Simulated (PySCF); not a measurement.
# Geometry relaxation, with input and output: C2HF3O2 (part 1 of 3)

- system: C2HF3O2
- method: HF/def2-TZVP, RHF (PySCF 2.14.0)

Figures and captions count atoms from 1; the log counts them from 0 in places.

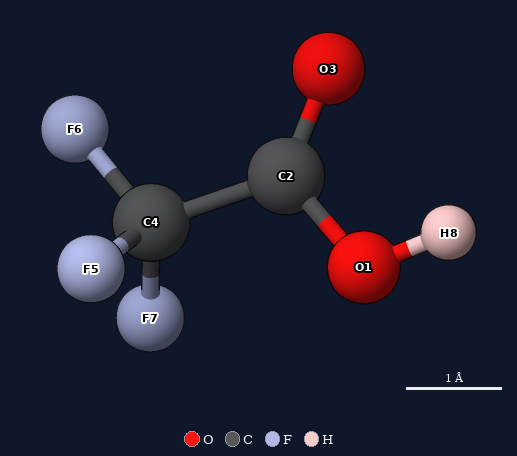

**Figure 1.** The input geometry (ball-and-stick view, seen at a tilt; atoms are numbered from 1 in the order of the input). Bond lengths as drawn: C–C 1.53 Å, C–F 1.36 Å, C–O 1.22 to 1.36 Å and H–O 0.98 Å.

Input (run.py)
```python
# C2HF3O2
import numpy
from pyscf import gto, scf, symm
from pyscf.hessian import thermo
from pyscf.geomopt.geometric_solver import kernel as optimise

mol = gto.M(
    atom='''
O    1.692859  -0.883110   0.406221
C    0.973559   0.199520   0.009321
O    1.572179   1.230140  -0.273449
C   -0.539811  -0.035930  -0.028729
F   -1.039685  -0.386962   1.190319
F   -1.238691   1.064410  -0.424819
F   -0.886115  -1.037192  -0.886891
H    2.650969  -0.677210   0.411841
''',
    max_memory=2480,
    basis='def2-tzvp',
    verbose=4,
)

myscf = scf.RHF(mol)
myscf.max_cycle = 100
converged, mol_eq = optimise(myscf, maxsteps=100)
print('converged:', converged)
print(mol_eq.tostring())

myscf.reset(mol_eq)
mol = mol_eq
myscf.kernel()
etot = myscf.e_tot
print('E = %.10f Eh' % etot)
hess = myscf.Hessian().kernel()
modes = thermo.harmonic_analysis(mol, hess)
print('frequencies (1/cm)', numpy.round(modes['freq_wavenumber'], 1))
symm.geom.TOLERANCE = 1e-3  # for the symmetry number
th = thermo.thermo(myscf, modes['freq_au'], 298.15, 101325)
thermo.dump_thermo(mol, th)
```

Command:
```bash
OMP_NUM_THREADS=1 python run.py
```

The program's output
```
PySCF version 2.14.0

[INPUT] num. atoms = 8
[INPUT] num. electrons = 56
[INPUT] charge = 0
[INPUT] spin (= nelec alpha-beta = 2S) = 0
[INPUT] symmetry False subgroup None
[INPUT] Mole.unit = angstrom
[INPUT] Symbol           X                Y                Z      unit          X                Y                Z       unit  Magmom
[INPUT]  1 O      1.692859000000  -0.883110000000   0.406221000000 AA    3.199039877505  -1.668836037865   0.767646436047 Bohr   0.0
[INPUT]  2 C      0.973559000000   0.199520000000   0.009321000000 AA    1.839759876105   0.377038156373   0.017614137207 Bohr   0.0
[INPUT]  3 O      1.572179000000   1.230140000000  -0.273449000000 AA    2.970987728793   2.324627694872  -0.516743719036 Bohr   0.0
[INPUT]  4 C     -0.539811000000  -0.035930000000  -0.028729000000 AA   -1.020094949028  -0.067897859656  -0.054289941833 Bohr   0.0
[INPUT]  5 F     -1.039685000000  -0.386962000000   1.190319000000 AA   -1.964719905818  -0.731252200614   2.249376910866 Bohr   0.0
[INPUT]  6 F     -1.238691000000   1.064410000000  -0.424819000000 AA   -2.340786742964   2.011443384248  -0.802791562512 Bohr   0.0
[INPUT]  7 F     -0.886115000000  -1.037192000000  -0.886891000000 AA   -1.674514664869  -1.960008818590  -1.675981092342 Bohr   0.0
[INPUT]  8 H      2.650969000000  -0.677210000000   0.411841000000 AA    5.009605374712  -1.279741428817   0.778266696867 Bohr   0.0

nuclear repulsion = 330.482069253885
number of shells = 81
number of NR pGTOs = 330
number of NR cGTOs = 223
basis = def2-tzvp
ecp = {}
Create scanner for <class 'pyscf.grad.rhf.Gradients'>
Create scanner for <class 'pyscf.scf.hf.RHF'>

#|     Arguments passed to driver run_optimizer():      |#
customengine              <pyscf.geomopt.geometric_solver.PySCFEngine object>
maxiter                   100
----------------------------------------------------------
Custom engine selected.
Bonds will be generated from interatomic distances less than 1.20 times sum of covalent radii
24 internal coordinates being used (instead of 24 Cartesians)
Internal coordinate system (atoms numbered from 1):
Distance 1-2
Distance 1-8
Distance 2-3
Distance 2-4
Distance 4-5
Distance 4-6
Distance 4-7
Angle 2-1-8
Angle 1-2-4
Angle 3-2-4
Angle 2-4-5
Angle 2-4-6
Angle 2-4-7
Angle 5-4-6
Angle 5-4-7
Angle 6-4-7
Out-of-Plane 2-1-3-4
Dihedral 8-1-2-3
Dihedral 8-1-2-4
Dihedral 1-2-4-5
Dihedral 1-2-4-6
Dihedral 1-2-4-7
Dihedral 3-2-4-5
Dihedral 3-2-4-6
Dihedral 3-2-4-7
Translation-X 1-8
Translation-Y 1-8
Translation-Z 1-8
Rotation-A 1-8
Rotation-B 1-8
Rotation-C 1-8
<class 'geometric.internal.Distance'> : 7
<class 'geometric.internal.Angle'> : 9
<class 'geometric.internal.OutOfPlane'> : 1
<class 'geometric.internal.Dihedral'> : 8
<class 'geometric.internal.TranslationX'> : 1
<class 'geometric.internal.TranslationY'> : 1
<class 'geometric.internal.TranslationZ'> : 1
<class 'geometric.internal.RotationA'> : 1
<class 'geometric.internal.RotationB'> : 1
<class 'geometric.internal.RotationC'> : 1
> ===== Optimization Info: ====
> Job type: Energy minimization
> Maximum number of optimization cycles: 100
> Initial / maximum trust radius (Angstrom): 0.100 / 0.300
> Convergence Criteria:
> Will converge when all 5 criteria are reached:
>  |Delta-E| < 1.00e-06
>  RMS-Grad  < 3.00e-04
>  Max-Grad  < 4.50e-04
>  RMS-Disp  < 1.20e-03
>  Max-Disp  < 1.80e-03
> === End Optimization Info ===

Geometry optimization cycle 1
Cartesian coordinates (Angstrom)
 Atom        New coordinates             dX        dY        dZ
   O   1.692859  -0.883110   0.406221    0.000000  0.000000 -0.000000
   C   0.973559   0.199520   0.009321    0.000000  0.000000  0.000000
   O   1.572179   1.230140  -0.273449    0.000000  0.000000  0.000000
   C  -0.539811  -0.035930  -0.028729    0.000000  0.000000  0.000000
   F  -1.039685  -0.386962   1.190319    0.000000  0.000000  0.000000
   F  -1.238691   1.064410  -0.424819    0.000000  0.000000  0.000000
   F  -0.886115  -1.037192  -0.886891    0.000000  0.000000  0.000000
   H   2.650969  -0.677210   0.411841    0.000000  0.000000  0.000000

WARN: Mole.unit (angstrom) is changed to Bohr

New geometry
   1 O      1.692859000000  -0.883110000000   0.406221000000 AA    3.199039877505  -1.668836037865   0.767646436047 Bohr
   2 C      0.973559000000   0.199520000000   0.009321000000 AA    1.839759876105   0.377038156373   0.017614137207 Bohr
   3 O      1.572179000000   1.230140000000  -0.273449000000 AA    2.970987728793   2.324627694872  -0.516743719036 Bohr
   4 C     -0.539811000000  -0.035930000000  -0.028729000000 AA   -1.020094949028  -0.067897859656  -0.054289941833 Bohr
   5 F     -1.039685000000  -0.386962000000   1.190319000000 AA   -1.964719905818  -0.731252200614   2.249376910866 Bohr
   6 F     -1.238691000000   1.064410000000  -0.424819000000 AA   -2.340786742964   2.011443384248  -0.802791562512 Bohr
   7 F     -0.886115000000  -1.037192000000  -0.886891000000 AA   -1.674514664869  -1.960008818590  -1.675981092342 Bohr
   8 H      2.650969000000  -0.677210000000   0.411841000000 AA    5.009605374712  -1.279741428817   0.778266696867 Bohr

******** <class 'pyscf.scf.hf.RHF_Scanner'> ********
method = RHF_Scanner
initial guess = minao
damping factor = 0
level_shift factor = 0
DIIS = <class 'pyscf.scf.diis.CDIIS'>
diis_start_cycle = 1
diis_space = 8
diis_damp = 0
SCF conv_tol = 1e-09
SCF conv_tol_grad = None
SCF max_cycles = 100
direct_scf = True
direct_scf_tol = 1e-13
Set gradient conv threshold to 3.16228e-05
Initial guess from minao.
init E= -525.59321558002
  HOMO = -0.385202604340428  LUMO = 0.0204323522890704  gap/eV = 11.03789
cycle= 1 E= -524.240143125748  delta_E= 1.35  |g|= 1.31  |ddm|= 2.34
  HOMO = -0.447647438155865  LUMO = -0.0243972400686481  gap/eV = 11.51722
cycle= 2 E= -524.400504265884  delta_E= -0.16  |g|= 1.06  |ddm|= 1.26
  HOMO = -0.521392226905858  LUMO = 0.0696724942459781  gap/eV = 16.08369
cycle= 3 E= -524.581770871437  delta_E= -0.181  |g|= 0.11  |ddm|= 0.487
  HOMO = -0.497197601570551  LUMO = 0.0926140567148144  gap/eV = 16.04959
cycle= 4 E= -524.584841326231  delta_E= -0.00307  |g|= 0.0547  |ddm|= 0.0911
  HOMO = -0.508351463004524  LUMO = 0.0927252663494365  gap/eV = 16.35613
cycle= 5 E= -524.585601724258  delta_E= -0.00076  |g|= 0.0149  |ddm|= 0.0468
  HOMO = -0.50971549082443  LUMO = 0.0922262058674512  gap/eV = 16.37967
cycle= 6 E= -524.585711257293  delta_E= -0.00011  |g|= 0.00652  |ddm|= 0.0166
  HOMO = -0.510531436990515  LUMO = 0.092657462787141  gap/eV = 16.41361
cycle= 7 E= -524.58574166842  delta_E= -3.04e-05  |g|= 0.00238  |ddm|= 0.0109
  HOMO = -0.511085217705247  LUMO = 0.0927579732021542  gap/eV = 16.43141
cycle= 8 E= -524.585745982229  delta_E= -4.31e-06  |g|= 0.000818  |ddm|= 0.00427
  HOMO = -0.511211573675515  LUMO = 0.0928203281948718  gap/eV = 16.43655
cycle= 9 E= -524.585746456391  delta_E= -4.74e-07  |g|= 0.000274  |ddm|= 0.00148
  HOMO = -0.511265047012668  LUMO = 0.0928068084842337  gap/eV = 16.43763
cycle= 10 E= -524.585746490696  delta_E= -3.43e-08  |g|= 9.3e-05  |ddm|= 0.000337
  HOMO = -0.511272745100136  LUMO = 0.0928015550800936  gap/eV = 16.43770
cycle= 11 E= -524.585746494851  delta_E= -4.15e-09  |g|= 2.24e-05  |ddm|= 0.000114
  HOMO = -0.511278970470396  LUMO = 0.0928018436975009  gap/eV = 16.43788
cycle= 12 E= -524.58574649508  delta_E= -2.29e-10  |g|= 8.05e-06  |ddm|= 3.57e-05
  HOMO = -0.511277902557177  LUMO = 0.0928014605947176  gap/eV = 16.43784
Extra cycle  E= -524.585746495097  delta_E= -1.68e-11  |g|= 5.37e-06  |ddm|= 8.8e-06
converged SCF energy = -524.585746495097

******** <class 'pyscf.grad.rhf.Gradients_Scanner'> for <class 'pyscf.scf.hf.RHF_Scanner'> ********
unit = Eh/Bohr
--------------- RHF_Scanner gradients ---------------
         x                y                z
0 O     0.0158133093    -0.0234824136     0.0086212115
1 C    -0.1088952597    -0.0435611293     0.0057966218
2 O     0.0700262996     0.0690456935    -0.0167411124
3 C     0.0822351397     0.0082003427     0.0034266540
4 F    -0.0297369256    -0.0147299774     0.0452657107
5 F    -0.0406022939     0.0437864030    -0.0167034411
6 F    -0.0239961898    -0.0389867982    -0.0323590652
7 H     0.0351559204    -0.0002721208     0.0026934208
----------------------------------------------
cycle 1: E = -524.585746495  dE = -524.586  norm(grad) = 0.206976
Step    0 : Gradient = 7.318e-02/1.174e-01 (rms/max) Energy = -524.5857464951
Hessian Eigenvalues: 2.30000e-02 2.30000e-02 2.62972e-02 ... 5.24701e-01 5.31405e-01 9.32268e-01

Geometry optimization cycle 2
Cartesian coordinates (Angstrom)
 Atom        New coordinates             dX        dY        dZ
   O   1.602754  -0.890324   0.401823   -0.090105 -0.007214 -0.004398
   C   1.000844   0.224970   0.003268    0.027285  0.025450 -0.006053
   O   1.446076   1.280112  -0.298674   -0.126103  0.049972 -0.025225
   C  -0.497975  -0.035240  -0.025821    0.041836  0.000690  0.002908
   F  -0.946818  -0.381892   1.176046    0.092867  0.005070 -0.014273
   F  -1.172534   1.037110  -0.411320    0.066157 -0.027300  0.013499
   F  -0.795981  -1.021054  -0.865665    0.090134  0.016138  0.021226
   H   2.548898  -0.740015   0.424157   -0.102071 -0.062805  0.012316
New geometry
   1 O      1.602754136679  -0.890323888865   0.401822525849 AA    3.028766363338  -1.682468312112   0.759334524536 Bohr
   2 C      1.000844448798   0.224969717452   0.003268336320 AA    1.891321901519   0.425131152304   0.006176260528 Bohr
   3 O      1.446075702891   1.280112091766  -0.298674312098 AA    2.732687033852   2.419061262182  -0.564412650307 Bohr
   4 C     -0.497975435033  -0.035240414634  -0.025820880131 AA   -0.941037188973  -0.066594732173  -0.048794391743 Bohr
   5 F     -0.946817987964  -0.381892171192   1.176045515043 AA   -1.789226687064  -0.721671612668   2.222403933454 Bohr
   6 F     -1.172533575379   1.037109795855  -0.411320003010 AA   -2.215767329323   1.959853475269  -0.777282155244 Bohr
   7 F     -0.795981473997  -1.021054485233  -0.865664633692 AA   -1.504186986082  -1.929513335349  -1.635869073400 Bohr
   8 H      2.548898184004  -0.740014645150   0.424157451713 AA    4.816719487169  -1.398425007501   0.801541417432 Bohr

******** <class 'pyscf.scf.hf.RHF_Scanner'> ********
method = RHF_Scanner
initial guess = minao
damping factor = 0
level_shift factor = 0
DIIS = <class 'pyscf.scf.diis.CDIIS'>
diis_start_cycle = 1
diis_space = 8
diis_damp = 0
SCF conv_tol = 1e-09
SCF conv_tol_grad = None
SCF max_cycles = 100
direct_scf = True
direct_scf_tol = 1e-13
Set gradient conv threshold to 3.16228e-05
init E= -524.792124205215
  HOMO = -0.470417334928246  LUMO = 0.136973536429498  gap/eV = 16.52795
cycle= 1 E= -524.604057026782  delta_E= 0.188  |g|= 0.0755  |ddm|= 0.229
  HOMO = -0.511164578689804  LUMO = 0.117698207036627  gap/eV = 17.11223
cycle= 2 E= -524.605668714723  delta_E= -0.00161  |g|= 0.0288  |ddm|= 0.0728
  HOMO = -0.506158057564026  LUMO = 0.11942599479672  gap/eV = 17.02301
cycle= 3 E= -524.605878611603  delta_E= -0.00021  |g|= 0.0122  |ddm|= 0.0225
  HOMO = -0.506159539675149  LUMO = 0.119070075457585  gap/eV = 17.01336
cycle= 4 E= -524.605926562249  delta_E= -4.8e-05  |g|= 0.00458  |ddm|= 0.0136
  HOMO = -0.507072853460517  LUMO = 0.119070703376482  gap/eV = 17.03823
cycle= 5 E= -524.605931305105  delta_E= -4.74e-06  |g|= 0.00103  |ddm|= 0.00355
  HOMO = -0.506867651691859  LUMO = 0.119027436075207  gap/eV = 17.03147
cycle= 6 E= -524.605931648386  delta_E= -3.43e-07  |g|= 0.000374  |ddm|= 0.0012
  HOMO = -0.506911703572872  LUMO = 0.11901962336911  gap/eV = 17.03246
cycle= 7 E= -524.605931685211  delta_E= -3.68e-08  |g|= 9.58e-05  |ddm|= 0.000362
  HOMO = -0.506916040385089  LUMO = 0.119019056785426  gap/eV = 17.03256
cycle= 8 E= -524.60593168854  delta_E= -3.33e-09  |g|= 2.14e-05  |ddm|= 0.000108
  HOMO = -0.506913445632723  LUMO = 0.119017665960275  gap/eV = 17.03245
cycle= 9 E= -524.605931688735  delta_E= -1.95e-10  |g|= 6.31e-06  |ddm|= 2.91e-05
  HOMO = -0.506914301020185  LUMO = 0.119017745639452  gap/eV = 17.03248
Extra cycle  E= -524.605931688748  delta_E= -1.32e-11  |g|= 3.1e-06  |ddm|= 7.65e-06
converged SCF energy = -524.605931688748

******** <class 'pyscf.grad.rhf.Gradients_Scanner'> for <class 'pyscf.scf.hf.RHF_Scanner'> ********
unit = Eh/Bohr
--------------- RHF_Scanner gradients ---------------
         x                y                z
0 O    -0.0154431659    -0.0288838696     0.0080220381
1 C    -0.0024895529    -0.0119949590     0.0036605187
2 O    -0.0016194647     0.0362985931    -0.0116561448
3 C     0.0435952569     0.0016091738     0.0026293986
4 F    -0.0098989194    -0.0053301840     0.0163709394
5 F    -0.0154078658     0.0182463868    -0.0068416040
6 F    -0.0078537707    -0.0140392495    -0.0115661393
7 H     0.0091174826     0.0040941084    -0.0006190068
----------------------------------------------
cycle 2: E = -524.605931689  dE = -0.0201852  norm(grad) = 0.0785564
Step    1 : Displace = 9.214e-02/1.380e-01 (rms/max) Trust = 1.000e-01 (=) Grad = 2.777e-02/4.370e-02 (rms/max) E (change) = -524.6059316887 (-2.019e-02) Quality = 0.729
Hessian Eigenvalues: 2.30000e-02 2.30000e-02 2.62972e-02 ... 5.29819e-01 7.56206e-01 8.73518e-01

Geometry optimization cycle 3
Cartesian coordinates (Angstrom)
 Atom        New coordinates             dX        dY        dZ
   O   1.634716  -0.845942   0.389995    0.031962  0.044382 -0.011827
   C   0.967269   0.190435   0.011911   -0.033576 -0.034535  0.008643
   O   1.500652   1.160628  -0.256513    0.054576 -0.119484  0.042162
   C  -0.548902  -0.042031  -0.027318   -0.050926 -0.006791 -0.001497
   F  -0.960793  -0.368995   1.148013   -0.013975  0.012898 -0.028033
   F  -1.143451   1.021577  -0.404537    0.029082 -0.015533  0.006783
   F  -0.812315  -0.995349  -0.851863   -0.016334  0.025705  0.013802
   H   2.548089  -0.646657   0.394125   -0.000809  0.093358 -0.030032
New geometry
   1 O      1.634716091671  -0.845942232451   0.389995069786 AA    3.089165704677  -1.598599136535   0.736983871826 Bohr
   2 C      0.967268764504   0.190434859754   0.011911433935 AA    1.827873053760   0.359869729505   0.022509347888 Bohr
   3 O      1.500651856001   1.160627769834  -0.256512773840 AA    2.835821016163   2.193268617551  -0.484738890010 Bohr
   4 C     -0.548901834891  -0.042030951336  -0.027318154156 AA   -1.037274137216  -0.079426986780  -0.051623829583 Bohr
   5 F     -0.960793201430  -0.368994531252   1.148012627198 AA   -1.815636013046  -0.697298605528   2.169429452946 Bohr
   6 F     -1.143451487309   1.021576683944  -0.404536868614 AA   -2.160810147741   1.930500147895  -0.764463888970 Bohr
   7 F     -0.812315346132  -0.995349081219  -0.851862636537 AA   -1.535053530971  -1.880937161841  -1.609787078804 Bohr
   8 H      2.548089157555  -0.646656517300   0.394125302210 AA    4.815190648753  -1.222003714362   0.744788879938 Bohr

******** <class 'pyscf.scf.hf.RHF_Scanner'> ********
method = RHF_Scanner
initial guess = minao
damping factor = 0
level_shift factor = 0
DIIS = <class 'pyscf.scf.diis.CDIIS'>
diis_start_cycle = 1
diis_space = 8
diis_damp = 0
SCF conv_tol = 1e-09
SCF conv_tol_grad = None
SCF max_cycles = 100
direct_scf = True
direct_scf_tol = 1e-13
Set gradient conv threshold to 3.16228e-05
init E= -524.807202635998
  HOMO = -0.474850229703399  LUMO = 0.140996272387561  gap/eV = 16.75804
cycle= 1 E= -524.600435555358  delta_E= 0.207  |g|= 0.0861  |ddm|= 0.228
  HOMO = -0.490309834457687  LUMO = 0.133145203152354  gap/eV = 16.96508
cycle= 2 E= -524.601985777589  delta_E= -0.00155  |g|= 0.0391  |ddm|= 0.0741
  HOMO = -0.494647715904108  LUMO = 0.132909212492997  gap/eV = 17.07669
cycle= 3 E= -524.602264300967  delta_E= -0.000279  |g|= 0.013  |ddm|= 0.0233
  HOMO = -0.493112154284447  LUMO = 0.133040563572491  gap/eV = 17.03848
cycle= 4 E= -524.602313217547  delta_E= -4.89e-05  |g|= 0.00465  |ddm|= 0.0125
  HOMO = -0.493727396933679  LUMO = 0.133072202596984  gap/eV = 17.05609
cycle= 5 E= -524.602318166867  delta_E= -4.95e-06  |g|= 0.00092  |ddm|= 0.0037
  HOMO = -0.493716546460899  LUMO = 0.133012946866479  gap/eV = 17.05418
cycle= 6 E= -524.602318448823  delta_E= -2.82e-07  |g|= 0.000359  |ddm|= 0.00113
  HOMO = -0.493713848191781  LUMO = 0.133019501999108  gap/eV = 17.05428
cycle= 7 E= -524.602318491115  delta_E= -4.23e-08  |g|= 0.00011  |ddm|= 0.000388
  HOMO = -0.493705058698747  LUMO = 0.133017455945168  gap/eV = 17.05399
cycle= 8 E= -524.602318496944  delta_E= -5.83e-09  |g|= 3.23e-05  |ddm|= 0.000168
  HOMO = -0.493704690108309  LUMO = 0.133015856854282  gap/eV = 17.05393
cycle= 9 E= -524.602318497604  delta_E= -6.6e-10  |g|= 1.23e-05  |ddm|= 5.26e-05
  HOMO = -0.49370124310888  LUMO = 0.133015891688698  gap/eV = 17.05384
Extra cycle  E= -524.602318497669  delta_E= -6.42e-11  |g|= 6.16e-06  |ddm|= 1.25e-05
converged SCF energy = -524.602318497669

******** <class 'pyscf.grad.rhf.Gradients_Scanner'> for <class 'pyscf.scf.hf.RHF_Scanner'> ********
unit = Eh/Bohr
```

Timing: the PySCF run behind this (8 atoms in its input) needed 38 min (wall time) on one thread of Arm Neoverse V2. The host was shared with other jobs, which can slow a run.
